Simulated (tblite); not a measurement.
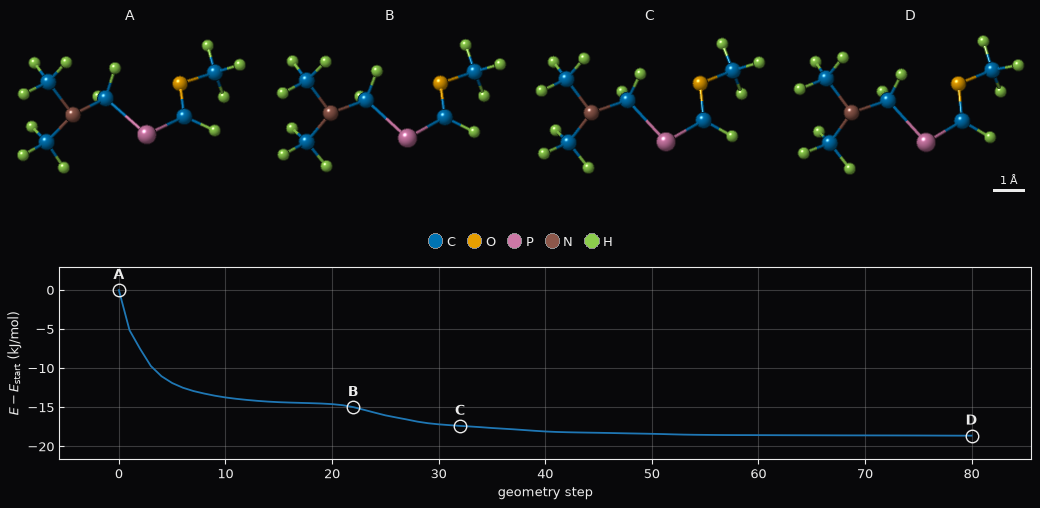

Frames of a relaxation of C5H12NOP, marked on the history of the run. The picture is a ball-and-stick view, seen at a tilt.

These are results of GFN2-xTB geometry optimisation, gas phase (tblite), not measurements. 

> Describe the path.

Over 80 geometry steps the energy falls by 18.6 kJ/mol. An H atom moves most after the best rigid fit: 0.47 Å. Largest moves by element: H 0.47 Å, P 0.32 Å, C 0.24 Å, N 0.11 Å, O 0.07 Å. Some distances before and after: C–N 1.472 → 1.445 Å, C–H 1.108 → 1.084 Å, C–H 1.090 → 1.102 Å, C–O 1.347 → 1.357 Å. Bond angles that change, for instance: P–C–N 99.6° → 110.0°, P–C–H 114.9° → 109.4°, C–N–C 108.7° → 111.8°. Among other motions, groups turn about C–N by about 20°. The run took 0.59 s on 1 thread of Arm Neoverse V1, on a shared host. From step 0 to 22: P and H atoms move most (0.15 Å), energy −15.0 kJ/mol. From step 22 to 32: an H atom moves most (0.25 Å), energy −2.40 kJ/mol. From step 32 to 80: an H atom moves most (0.16 Å), energy −1.25 kJ/mol.
